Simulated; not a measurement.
System: Rn⁴⁺ (Z = 86, 82 electrons), configuration [Xe] 4f14 5d10 6s2 6p2 (high spin). Theory: scalar-relativistic Kohn-Sham, PBEsol, spin-polarised, spherical densities, finite nucleus (computed with the in-house radial solver).

Wanted: the screened charge −r V(r) of the Kohn-Sham potential of spin up.

Close to the nucleus it reaches 85.7, near the nuclear charge 86; inside the finite nucleus, left of the plot, it would fall to zero. It falls through 45, midway between the nuclear and the ionic charge, at r = 0.14 bohr, and stands at 4.06 at the end of the plot (r = 6.6 bohr); the net charge is +4. The exact potential would level off one unit above the net charge.

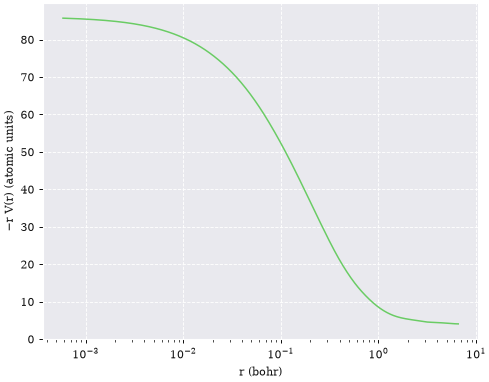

The run behind this took 0.38 s of wall time on one thread (processor not recorded).
